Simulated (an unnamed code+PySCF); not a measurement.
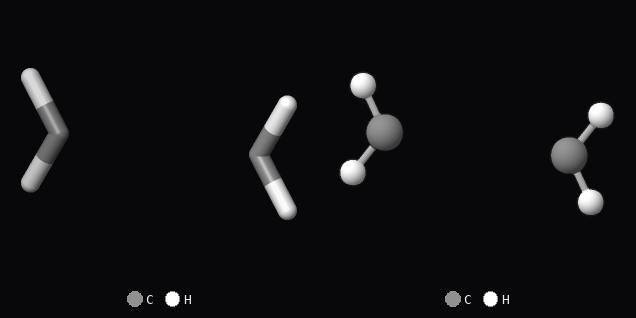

The picture comes from a calculation with the unnamed code+PySCF.

Both panels show the same species.

Geometry: a fixed input geometry, not necessarily a minimum.

### Which formula does it have?

C₂H₄, 6 atoms: 2 carbon and 4 hydrogen. Judged by distances it falls into 2 fragments: CH2, CH2.

### Count the bonded pairs by element.

4 C–H. Sticks follow a distance rule.
